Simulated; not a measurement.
**Run report: HfHCl2F2, molecular dynamics (part 1 of 4)**

The run: molecular dynamics of HfHCl2F2, multiplicity 2. Method and program: UKS PBE-D4/def2-SVP.

It belongs to a series of runs on one base structure; here: dynamics from the highest image of the converged band. Figures and captions count atoms from 1; the log counts them from 0 in places.

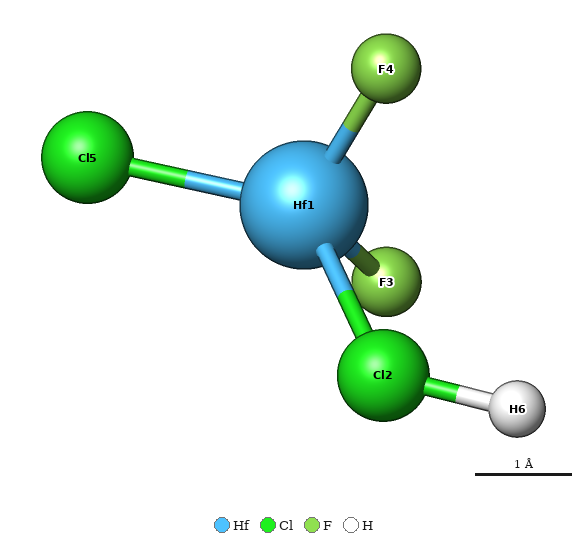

**Figure 1.** The starting structure (ball-and-stick view, seen at a tilt; atoms are numbered from 1 in the order of the input). Sticks mark near contacts. Bond lengths as drawn: Cl–H 1.47 Å, Cl–Hf 2.36 to 2.54 Å and F–Hf 1.92 Å.

## The input
```yaml
crystal:
  periodic: [false, false, false]
  atoms:
    - { symbol: Hf, position_ang: [-0.125098, -0.202794, 0.104208] }
    - { symbol: Cl, position_ang: [-0.158528, -0.335108, 2.640077] }
    - { symbol: F, position_ang: [1.789253, -0.155595, 0.014731] }
    - { symbol: F, position_ang: [-1.132507, 1.427394, 0.0636] }
    - { symbol: Cl, position_ang: [-1.022824, -1.813193, -1.363037] }
    - { symbol: H, position_ang: [0.397303, 0.638699, 3.592622] }
magnetization:
  spin_polarized: true
  initial_magnetization: 1
basis:
  gaussian: { orbitals: def2-SVP }
hamiltonian:
  xc: pbe
  dispersion: d4
md:
  timestep: 0.5
  n_steps: 200
  ensemble: nve
  temperature: 100.0
  initial_velocities: maxwell_boltzmann
  seed: 10795
```

Command:
```bash
dft run input.yaml --threads 4 --pin off --max-ram 5120MiB --backend cpu --events-out ev --progress --plain --runs-dir out
```

## What the program printed
```
Engine: dft, aarch64-unknown-linux-gnu
Functional definition: PBE
  parameter kappa = 0.804
  parameter beta = 0.06672455060314922
  exchange = pbe_x(kappa = kappa, mu = beta*pi^2/3)
  correlation = pbe_c(beta = beta)
1058 factors; their error is unknown
mean field evaluation 1: about -31776.8792 eV, gradient 3.5e1 eV
mean field evaluation 2: about -31721.7721 eV, gradient 1.3e2 eV
mean field evaluation 4: about -31780.0888 eV, gradient 1.2e1 eV
mean field evaluation 8: about -31781.1329 eV, gradient 7.7e-2 eV
mean field evaluation 16: about -31781.0452 eV, gradient 2.1e-4 eV
mean field -31781.04519839 eV, -1167.9318690748 hartree, gradient 2.4e-5 eV, S^2 0.754242; 0 other end points of the search recorded, 0 dependent functions left out
the calculation of the forces begins
reference -31781.04526937 eV, -1167.9318716833 hartree; 33, 32 occupied and 68, 69 virtual orbitals, 1058 factors
md step     0: t =     0.00 fs  T =   100.0 K  F+E_penalty+E_count = -31781.17667171 eV  E_kin = 0.051704 eV  conserved = -31781.12496771 eV  (33 SCF iters)
these checks for a lower state are left out or cut short: starts, cluster_reference, orbital_swaps, neighbouring_geometries, increment
1058 factors; their error is unknown
mean field -31781.04524116 eV, -1167.9318706464 hartree, gradient 8.1e-6 eV, S^2 0.754288; 0 other end points of the search recorded, 0 dependent functions left out
the calculation of the forces begins
reference -31781.04531214 eV, -1167.9318732550 hartree; 33, 32 occupied and 68, 69 virtual orbitals, 1058 factors
md step     1: t =     0.50 fs  T =   100.2 K  F+E_penalty+E_count = -31781.17676027 eV  E_kin = 0.051792 eV  conserved = -31781.12496790 eV  (35 SCF iters)
[... from here on the SCF iterations and repeated set-up lines of each step are left out, up to the last step ...]
md step     2: t =     1.00 fs  T =   100.2 K  F+E_penalty+E_count = -31781.17676511 eV  E_kin = 0.051797 eV  conserved = -31781.12496811 eV  (35 SCF iters)
md step     3: t =     1.50 fs  T =   100.0 K  F+E_penalty+E_count = -31781.17668438 eV  E_kin = 0.051716 eV  conserved = -31781.12496810 eV  (35 SCF iters)
md step     4: t =     2.00 fs  T =    99.7 K  F+E_penalty+E_count = -31781.17651817 eV  E_kin = 0.051550 eV  conserved = -31781.12496800 eV  (35 SCF iters)
md step     5: t =     2.50 fs  T =    99.2 K  F+E_penalty+E_count = -31781.17626791 eV  E_kin = 0.051300 eV  conserved = -31781.12496781 eV  (35 SCF iters)
md step     6: t =     3.00 fs  T =    98.6 K  F+E_penalty+E_count = -31781.17593636 eV  E_kin = 0.050969 eV  conserved = -31781.12496755 eV  (35 SCF iters)
md step     7: t =     3.50 fs  T =    97.8 K  F+E_penalty+E_count = -31781.17552741 eV  E_kin = 0.050560 eV  conserved = -31781.12496724 eV  (35 SCF iters)
md step     8: t =     4.00 fs  T =    96.9 K  F+E_penalty+E_count = -31781.17504589 eV  E_kin = 0.050079 eV  conserved = -31781.12496688 eV  (35 SCF iters)
md step     9: t =     4.50 fs  T =    95.8 K  F+E_penalty+E_count = -31781.17449733 eV  E_kin = 0.049531 eV  conserved = -31781.12496650 eV  (35 SCF iters)
md step    10: t =     5.00 fs  T =    94.6 K  F+E_penalty+E_count = -31781.17388779 eV  E_kin = 0.048922 eV  conserved = -31781.12496609 eV  (35 SCF iters)
md step    11: t =     5.50 fs  T =    93.3 K  F+E_penalty+E_count = -31781.17322368 eV  E_kin = 0.048258 eV  conserved = -31781.12496568 eV  (35 SCF iters)
md step    12: t =     6.00 fs  T =    92.0 K  F+E_penalty+E_count = -31781.17251154 eV  E_kin = 0.047546 eV  conserved = -31781.12496529 eV  (35 SCF iters)
md step    13: t =     6.50 fs  T =    90.5 K  F+E_penalty+E_count = -31781.17175775 eV  E_kin = 0.046793 eV  conserved = -31781.12496476 eV  (36 SCF iters)
md step    14: t =     7.00 fs  T =    89.0 K  F+E_penalty+E_count = -31781.17096900 eV  E_kin = 0.046005 eV  conserved = -31781.12496437 eV  (36 SCF iters)
md step    15: t =     7.50 fs  T =    87.4 K  F+E_penalty+E_count = -31781.17015133 eV  E_kin = 0.045187 eV  conserved = -31781.12496401 eV  (36 SCF iters)
md step    16: t =     8.00 fs  T =    85.8 K  F+E_penalty+E_count = -31781.16931063 eV  E_kin = 0.044347 eV  conserved = -31781.12496371 eV  (36 SCF iters)
md step    17: t =     8.50 fs  T =    84.1 K  F+E_penalty+E_count = -31781.16845228 eV  E_kin = 0.043489 eV  conserved = -31781.12496340 eV  (36 SCF iters)
md step    18: t =     9.00 fs  T =    82.4 K  F+E_penalty+E_count = -31781.16758119 eV  E_kin = 0.042618 eV  conserved = -31781.12496296 eV  (33 SCF iters)
md step    19: t =     9.50 fs  T =    80.7 K  F+E_penalty+E_count = -31781.16670224 eV  E_kin = 0.041740 eV  conserved = -31781.12496271 eV  (36 SCF iters)
md step    20: t =    10.00 fs  T =    79.0 K  F+E_penalty+E_count = -31781.16581932 eV  E_kin = 0.040857 eV  conserved = -31781.12496249 eV  (36 SCF iters)
md step    21: t =    10.50 fs  T =    77.3 K  F+E_penalty+E_count = -31781.16493601 eV  E_kin = 0.039974 eV  conserved = -31781.12496230 eV  (36 SCF iters)
md step    22: t =    11.00 fs  T =    75.6 K  F+E_penalty+E_count = -31781.16405538 eV  E_kin = 0.039093 eV  conserved = -31781.12496214 eV  (36 SCF iters)
md step    23: t =    11.50 fs  T =    73.9 K  F+E_penalty+E_count = -31781.16317991 eV  E_kin = 0.038218 eV  conserved = -31781.12496189 eV  (36 SCF iters)
md step    24: t =    12.00 fs  T =    72.2 K  F+E_penalty+E_count = -31781.16231201 eV  E_kin = 0.037350 eV  conserved = -31781.12496180 eV  (36 SCF iters)
md step    25: t =    12.50 fs  T =    70.6 K  F+E_penalty+E_count = -31781.16145323 eV  E_kin = 0.036492 eV  conserved = -31781.12496172 eV  (35 SCF iters)
md step    26: t =    13.00 fs  T =    68.9 K  F+E_penalty+E_count = -31781.16060493 eV  E_kin = 0.035643 eV  conserved = -31781.12496166 eV  (35 SCF iters)
md step    27: t =    13.50 fs  T =    67.3 K  F+E_penalty+E_count = -31781.15976808 eV  E_kin = 0.034806 eV  conserved = -31781.12496162 eV  (35 SCF iters)
md step    28: t =    14.00 fs  T =    65.7 K  F+E_penalty+E_count = -31781.15894336 eV  E_kin = 0.033982 eV  conserved = -31781.12496159 eV  (35 SCF iters)
md step    29: t =    14.50 fs  T =    64.2 K  F+E_penalty+E_count = -31781.15813123 eV  E_kin = 0.033170 eV  conserved = -31781.12496158 eV  (35 SCF iters)
md step    30: t =    15.00 fs  T =    62.6 K  F+E_penalty+E_count = -31781.15733194 eV  E_kin = 0.032370 eV  conserved = -31781.12496157 eV  (36 SCF iters)
md step    31: t =    15.50 fs  T =    61.1 K  F+E_penalty+E_count = -31781.15654584 eV  E_kin = 0.031584 eV  conserved = -31781.12496173 eV  (36 SCF iters)
md step    32: t =    16.00 fs  T =    59.6 K  F+E_penalty+E_count = -31781.15577272 eV  E_kin = 0.030811 eV  conserved = -31781.12496172 eV  (36 SCF iters)
md step    33: t =    16.50 fs  T =    58.1 K  F+E_penalty+E_count = -31781.15501291 eV  E_kin = 0.030051 eV  conserved = -31781.12496170 eV  (36 SCF iters)
md step    34: t =    17.00 fs  T =    56.7 K  F+E_penalty+E_count = -31781.15426670 eV  E_kin = 0.029305 eV  conserved = -31781.12496168 eV  (36 SCF iters)
md step    35: t =    17.50 fs  T =    55.3 K  F+E_penalty+E_count = -31781.15353454 eV  E_kin = 0.028573 eV  conserved = -31781.12496164 eV  (35 SCF iters)
md step    36: t =    18.00 fs  T =    53.9 K  F+E_penalty+E_count = -31781.15281717 eV  E_kin = 0.027856 eV  conserved = -31781.12496158 eV  (35 SCF iters)
md step    37: t =    18.50 fs  T =    52.5 K  F+E_penalty+E_count = -31781.15211561 eV  E_kin = 0.027154 eV  conserved = -31781.12496149 eV  (33 SCF iters)
md step    38: t =    19.00 fs  T =    51.2 K  F+E_penalty+E_count = -31781.15143127 eV  E_kin = 0.026470 eV  conserved = -31781.12496138 eV  (35 SCF iters)
md step    39: t =    19.50 fs  T =    49.9 K  F+E_penalty+E_count = -31781.15076593 eV  E_kin = 0.025805 eV  conserved = -31781.12496125 eV  (35 SCF iters)
md step    40: t =    20.00 fs  T =    48.7 K  F+E_penalty+E_count = -31781.15012179 eV  E_kin = 0.025161 eV  conserved = -31781.12496109 eV  (35 SCF iters)
md step    41: t =    20.50 fs  T =    47.5 K  F+E_penalty+E_count = -31781.14950143 eV  E_kin = 0.024541 eV  conserved = -31781.12496091 eV  (35 SCF iters)
md step    42: t =    21.00 fs  T =    46.3 K  F+E_penalty+E_count = -31781.14890780 eV  E_kin = 0.023947 eV  conserved = -31781.12496071 eV  (35 SCF iters)
md step    43: t =    21.50 fs  T =    45.2 K  F+E_penalty+E_count = -31781.14834418 eV  E_kin = 0.023384 eV  conserved = -31781.12496049 eV  (34 SCF iters)
md step    44: t =    22.00 fs  T =    44.2 K  F+E_penalty+E_count = -31781.14781405 eV  E_kin = 0.022854 eV  conserved = -31781.12496026 eV  (35 SCF iters)
md step    45: t =    22.50 fs  T =    43.2 K  F+E_penalty+E_count = -31781.14732103 eV  E_kin = 0.022361 eV  conserved = -31781.12496003 eV  (35 SCF iters)
md step    46: t =    23.00 fs  T =    42.4 K  F+E_penalty+E_count = -31781.14686875 eV  E_kin = 0.021909 eV  conserved = -31781.12495981 eV  (35 SCF iters)
md step    47: t =    23.50 fs  T =    41.6 K  F+E_penalty+E_count = -31781.14646070 eV  E_kin = 0.021501 eV  conserved = -31781.12495961 eV  (34 SCF iters)
md step    48: t =    24.00 fs  T =    40.9 K  F+E_penalty+E_count = -31781.14610012 eV  E_kin = 0.021141 eV  conserved = -31781.12495943 eV  (34 SCF iters)
md step    49: t =    24.50 fs  T =    40.3 K  F+E_penalty+E_count = -31781.14578984 eV  E_kin = 0.020831 eV  conserved = -31781.12495929 eV  (35 SCF iters)
md step    50: t =    25.00 fs  T =    39.8 K  F+E_penalty+E_count = -31781.14553217 eV  E_kin = 0.020573 eV  conserved = -31781.12495919 eV  (35 SCF iters)
md step    51: t =    25.50 fs  T =    39.4 K  F+E_penalty+E_count = -31781.14532878 eV  E_kin = 0.020370 eV  conserved = -31781.12495913 eV  (35 SCF iters)
md step    52: t =    26.00 fs  T =    39.1 K  F+E_penalty+E_count = -31781.14518060 eV  E_kin = 0.020221 eV  conserved = -31781.12495912 eV  (35 SCF iters)
md step    53: t =    26.50 fs  T =    38.9 K  F+E_penalty+E_count = -31781.14508777 eV  E_kin = 0.020129 eV  conserved = -31781.12495916 eV  (36 SCF iters)
md step    54: t =    27.00 fs  T =    38.9 K  F+E_penalty+E_count = -31781.14504965 eV  E_kin = 0.020090 eV  conserved = -31781.12495925 eV  (36 SCF iters)
md step    55: t =    27.50 fs  T =    38.9 K  F+E_penalty+E_count = -31781.14506477 eV  E_kin = 0.020105 eV  conserved = -31781.12495939 eV  (35 SCF iters)
md step    56: t =    28.00 fs  T =    39.0 K  F+E_penalty+E_count = -31781.14513089 eV  E_kin = 0.020171 eV  conserved = -31781.12495957 eV  (34 SCF iters)
md step    57: t =    28.50 fs  T =    39.2 K  F+E_penalty+E_count = -31781.14524512 eV  E_kin = 0.020285 eV  conserved = -31781.12495979 eV  (36 SCF iters)
md step    58: t =    29.00 fs  T =    39.5 K  F+E_penalty+E_count = -31781.14540393 eV  E_kin = 0.020444 eV  conserved = -31781.12496004 eV  (35 SCF iters)
md step    59: t =    29.50 fs  T =    39.9 K  F+E_penalty+E_count = -31781.14560336 eV  E_kin = 0.020643 eV  conserved = -31781.12496031 eV  (35 SCF iters)
md step    60: t =    30.00 fs  T =    40.4 K  F+E_penalty+E_count = -31781.14583905 eV  E_kin = 0.020878 eV  conserved = -31781.12496059 eV  (35 SCF iters)
md step    61: t =    30.50 fs  T =    40.9 K  F+E_penalty+E_count = -31781.14610646 eV  E_kin = 0.021146 eV  conserved = -31781.12496087 eV  (35 SCF iters)
md step    62: t =    31.00 fs  T =    41.5 K  F+E_penalty+E_count = -31781.14640094 eV  E_kin = 0.021440 eV  conserved = -31781.12496115 eV  (35 SCF iters)
md step    63: t =    31.50 fs  T =    42.1 K  F+E_penalty+E_count = -31781.14671787 eV  E_kin = 0.021756 eV  conserved = -31781.12496143 eV  (35 SCF iters)
md step    64: t =    32.00 fs  T =    42.7 K  F+E_penalty+E_count = -31781.14705239 eV  E_kin = 0.022091 eV  conserved = -31781.12496130 eV  (35 SCF iters)
md step    65: t =    32.50 fs  T =    43.4 K  F+E_penalty+E_count = -31781.14740100 eV  E_kin = 0.022439 eV  conserved = -31781.12496154 eV  (34 SCF iters)
md step    66: t =    33.00 fs  T =    44.1 K  F+E_penalty+E_count = -31781.14775933 eV  E_kin = 0.022798 eV  conserved = -31781.12496175 eV  (35 SCF iters)
md step    67: t =    33.50 fs  T =    44.8 K  F+E_penalty+E_count = -31781.14812375 eV  E_kin = 0.023162 eV  conserved = -31781.12496194 eV  (35 SCF iters)
md step    68: t =    34.00 fs  T =    45.5 K  F+E_penalty+E_count = -31781.14849100 eV  E_kin = 0.023529 eV  conserved = -31781.12496211 eV  (35 SCF iters)
md step    69: t =    34.50 fs  T =    46.2 K  F+E_penalty+E_count = -31781.14885816 eV  E_kin = 0.023896 eV  conserved = -31781.12496224 eV  (35 SCF iters)
md step    70: t =    35.00 fs  T =    46.9 K  F+E_penalty+E_count = -31781.14922275 eV  E_kin = 0.024260 eV  conserved = -31781.12496236 eV  (35 SCF iters)
md step    71: t =    35.50 fs  T =    47.6 K  F+E_penalty+E_count = -31781.14958259 eV  E_kin = 0.024620 eV  conserved = -31781.12496246 eV  (35 SCF iters)
md step    72: t =    36.00 fs  T =    48.3 K  F+E_penalty+E_count = -31781.14993588 eV  E_kin = 0.024973 eV  conserved = -31781.12496254 eV  (35 SCF iters)
md step    73: t =    36.50 fs  T =    49.0 K  F+E_penalty+E_count = -31781.15028108 eV  E_kin = 0.025318 eV  conserved = -31781.12496260 eV  (35 SCF iters)
md step    74: t =    37.00 fs  T =    49.6 K  F+E_penalty+E_count = -31781.15061708 eV  E_kin = 0.025654 eV  conserved = -31781.12496278 eV  (35 SCF iters)
md step    75: t =    37.50 fs  T =    50.2 K  F+E_penalty+E_count = -31781.15094258 eV  E_kin = 0.025980 eV  conserved = -31781.12496282 eV  (35 SCF iters)
md step    76: t =    38.00 fs  T =    50.9 K  F+E_penalty+E_count = -31781.15125687 eV  E_kin = 0.026294 eV  conserved = -31781.12496282 eV  (35 SCF iters)
md step    77: t =    38.50 fs  T =    51.4 K  F+E_penalty+E_count = -31781.15155930 eV  E_kin = 0.026596 eV  conserved = -31781.12496284 eV  (35 SCF iters)
md step    78: t =    39.00 fs  T =    52.0 K  F+E_penalty+E_count = -31781.15184931 eV  E_kin = 0.026886 eV  conserved = -31781.12496286 eV  (35 SCF iters)
md step    79: t =    39.50 fs  T =    52.5 K  F+E_penalty+E_count = -31781.15212643 eV  E_kin = 0.027164 eV  conserved = -31781.12496287 eV  (35 SCF iters)
md step    80: t =    40.00 fs  T =    53.0 K  F+E_penalty+E_count = -31781.15239029 eV  E_kin = 0.027427 eV  conserved = -31781.12496287 eV  (35 SCF iters)
md step    81: t =    40.50 fs  T =    53.5 K  F+E_penalty+E_count = -31781.15264056 eV  E_kin = 0.027678 eV  conserved = -31781.12496288 eV  (35 SCF iters)
md step    82: t =    41.00 fs  T =    54.0 K  F+E_penalty+E_count = -31781.15287697 eV  E_kin = 0.027914 eV  conserved = -31781.12496288 eV  (35 SCF iters)
md step    83: t =    41.50 fs  T =    54.4 K  F+E_penalty+E_count = -31781.15309927 eV  E_kin = 0.028136 eV  conserved = -31781.12496288 eV  (35 SCF iters)
md step    84: t =    42.00 fs  T =    54.8 K  F+E_penalty+E_count = -31781.15330724 eV  E_kin = 0.028344 eV  conserved = -31781.12496286 eV  (35 SCF iters)
md step    85: t =    42.50 fs  T =    55.2 K  F+E_penalty+E_count = -31781.15350064 eV  E_kin = 0.028538 eV  conserved = -31781.12496274 eV  (35 SCF iters)
md step    86: t =    43.00 fs  T =    55.5 K  F+E_penalty+E_count = -31781.15367953 eV  E_kin = 0.028717 eV  conserved = -31781.12496274 eV  (35 SCF iters)
md step    87: t =    43.50 fs  T =    55.9 K  F+E_penalty+E_count = -31781.15384370 eV  E_kin = 0.028881 eV  conserved = -31781.12496273 eV  (35 SCF iters)
md step    88: t =    44.00 fs  T =    56.1 K  F+E_penalty+E_count = -31781.15399308 eV  E_kin = 0.029030 eV  conserved = -31781.12496273 eV  (35 SCF iters)
md step    89: t =    44.50 fs  T =    56.4 K  F+E_penalty+E_count = -31781.15412768 eV  E_kin = 0.029165 eV  conserved = -31781.12496271 eV  (35 SCF iters)
md step    90: t =    45.00 fs  T =    56.6 K  F+E_penalty+E_count = -31781.15424757 eV  E_kin = 0.029285 eV  conserved = -31781.12496269 eV  (35 SCF iters)
md step    91: t =    45.50 fs  T =    56.8 K  F+E_penalty+E_count = -31781.15435289 eV  E_kin = 0.029390 eV  conserved = -31781.12496267 eV  (35 SCF iters)
md step    92: t =    46.00 fs  T =    57.0 K  F+E_penalty+E_count = -31781.15444387 eV  E_kin = 0.029481 eV  conserved = -31781.12496264 eV  (35 SCF iters)
md step    93: t =    46.50 fs  T =    57.2 K  F+E_penalty+E_count = -31781.15452083 eV  E_kin = 0.029558 eV  conserved = -31781.12496261 eV  (35 SCF iters)
md step    94: t =    47.00 fs  T =    57.3 K  F+E_penalty+E_count = -31781.15458420 eV  E_kin = 0.029622 eV  conserved = -31781.12496257 eV  (35 SCF iters)
md step    95: t =    47.50 fs  T =    57.4 K  F+E_penalty+E_count = -31781.15463436 eV  E_kin = 0.029672 eV  conserved = -31781.12496234 eV  (35 SCF iters)
md step    96: t =    48.00 fs  T =    57.5 K  F+E_penalty+E_count = -31781.15467233 eV  E_kin = 0.029710 eV  conserved = -31781.12496228 eV  (35 SCF iters)
md step    97: t =    48.50 fs  T =    57.5 K  F+E_penalty+E_count = -31781.15469875 eV  E_kin = 0.029737 eV  conserved = -31781.12496221 eV  (35 SCF iters)
md step    98: t =    49.00 fs  T =    57.5 K  F+E_penalty+E_count = -31781.15471455 eV  E_kin = 0.029752 eV  conserved = -31781.12496214 eV  (35 SCF iters)
md step    99: t =    49.50 fs  T =    57.6 K  F+E_penalty+E_count = -31781.15472083 eV  E_kin = 0.029759 eV  conserved = -31781.12496205 eV  (35 SCF iters)
md step   100: t =    50.00 fs  T =    57.6 K  F+E_penalty+E_count = -31781.15471884 eV  E_kin = 0.029757 eV  conserved = -31781.12496196 eV  (35 SCF iters)
md step   101: t =    50.50 fs  T =    57.5 K  F+E_penalty+E_count = -31781.15470998 eV  E_kin = 0.029748 eV  conserved = -31781.12496185 eV  (35 SCF iters)
md step   102: t =    51.00 fs  T =    57.5 K  F+E_penalty+E_count = -31781.15469581 eV  E_kin = 0.029734 eV  conserved = -31781.12496171 eV  (35 SCF iters)
md step   103: t =    51.50 fs  T =    57.5 K  F+E_penalty+E_count = -31781.15467808 eV  E_kin = 0.029716 eV  conserved = -31781.12496159 eV  (35 SCF iters)
md step   104: t =    52.00 fs  T =    57.4 K  F+E_penalty+E_count = -31781.15465867 eV  E_kin = 0.029697 eV  conserved = -31781.12496143 eV  (34 SCF iters)
md step   105: t =    52.50 fs  T =    57.4 K  F+E_penalty+E_count = -31781.15463944 eV  E_kin = 0.029678 eV  conserved = -31781.12496105 eV  (35 SCF iters)
md step   106: t =    53.00 fs  T =    57.4 K  F+E_penalty+E_count = -31781.15462309 eV  E_kin = 0.029662 eV  conserved = -31781.12496089 eV  (35 SCF iters)
md step   107: t =    53.50 fs  T =    57.3 K  F+E_penalty+E_count = -31781.15461181 eV  E_kin = 0.029651 eV  conserved = -31781.12496074 eV  (35 SCF iters)
md step   108: t =    54.00 fs  T =    57.3 K  F+E_penalty+E_count = -31781.15460817 eV  E_kin = 0.029648 eV  conserved = -31781.12496056 eV  (35 SCF iters)
```

Cost: the PBE-D4/def2-SVP dynamics run behind this (6 atoms in its input) needed 7 min of wall time on 4 threads of Arm Neoverse V1, with a peak memory of 0.19 GiB. The host was shared, so the time is rough. The program was a development build.
